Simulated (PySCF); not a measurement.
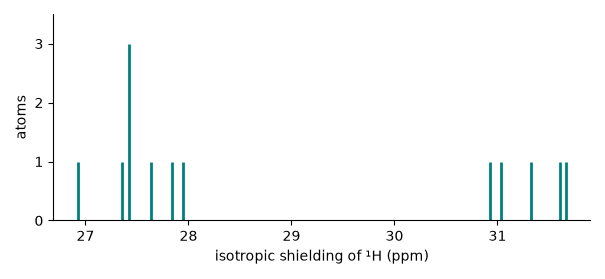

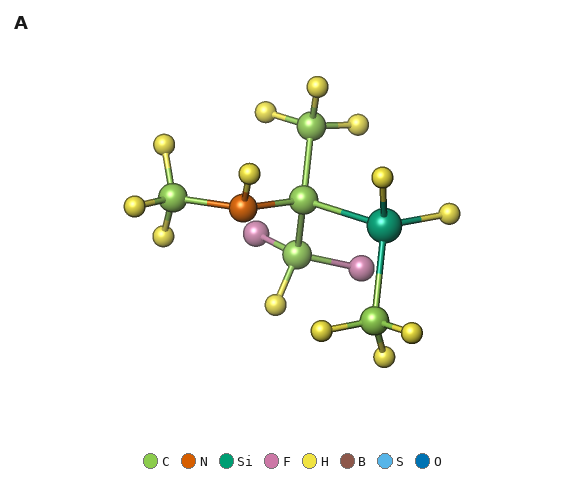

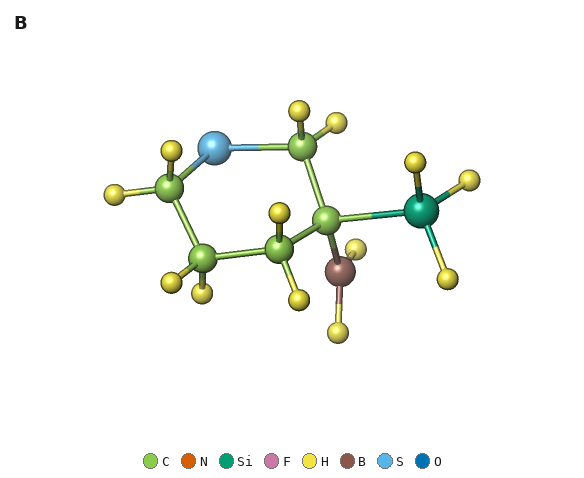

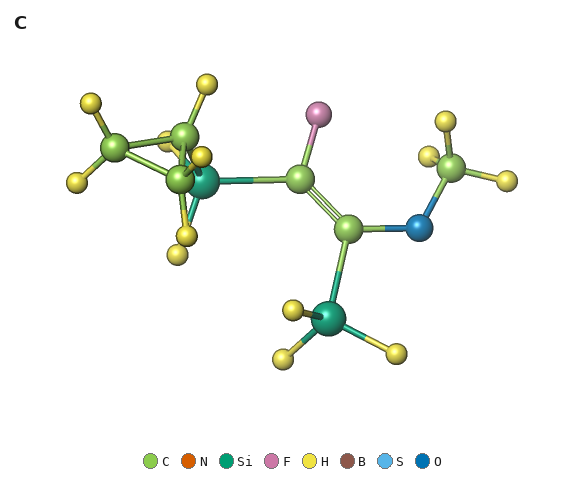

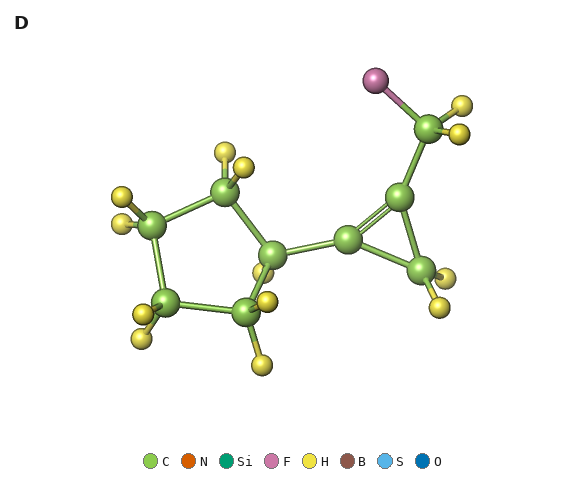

The sticks are computed shieldings of one of the molecules, for one fixed geometry (GFN2-xTB) with near-equal lines merged to their mean. Low shielding means a high chemical shift. Method: GIAO PBE0/pcSseg-1 NMR shielding, non-relativistic, gas phase (PySCF 2.14.0).

Which molecule gives this pattern?

Answer. C, `CO/C([SiH3])=C(\F)[SiH2]C1CC1`. Its 13 H atoms give lines at 26.92, 27.36, 27.43 (3 atoms), 27.64, 27.84, 27.95, 30.93, 31.03, 31.32, 31.61, 31.66 ppm.

The geometry is semi-empirical. Around B, Si such bond lengths and angles can be off by a tenth of an ångström or more and by several degrees, and values that hang on the shape move with them.

Timing: 4 timed runs behind this (PBE0/pcSseg-1 NMR shielding; inputs of 21 to 23 atoms) needed 54 to 91 s of wall time each, on one thread of Arm Neoverse V1. The hosts were shared with other jobs, which can slow a run.
